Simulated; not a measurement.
# Layer-resolved density of states of CrCl₃ bilayer

The density of states of CrCl₃ bilayer, projected onto the atoms of each layer (PBEsol+U-D3(BJ), 12 × 12 k-points in the plane). Symbols along the top name the layers, the dashed line is the valence edge. The brightest or darkest 1 % of values share one colour.

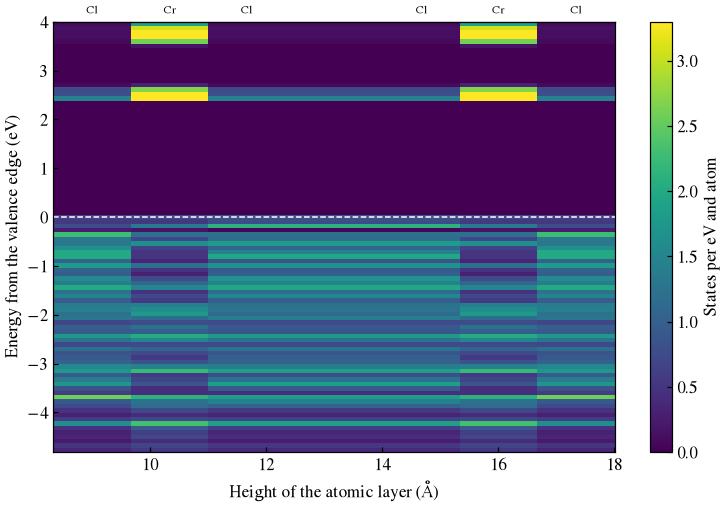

On this mesh of k-points the gap is 2.38 eV, and no layer has states in it. In the top 1 eV of the valence band the Cl layers at 9.0, 11.7, 14.7 and 17.3 Å have the most states per atom (1.29 per eV), in the lowest 1 eV of the conduction band the Cr layers at 10.3 and 16.0 Å (1.04). Only some of the empty bands were computed, so the map stops below the last of them and may lack states near its top. Whether such a sheet can be made isn't tested here.

Run time: 2.7 min on 4 threads of Intel Xeon Platinum 8488C (Sapphire Rapids), shared host (SCF, bands and DOS, PBEsol+U-D3(BJ), spin-polarised, CrCl3, 16 atoms, k-mesh 12×12×1, cutoff 420 eV).
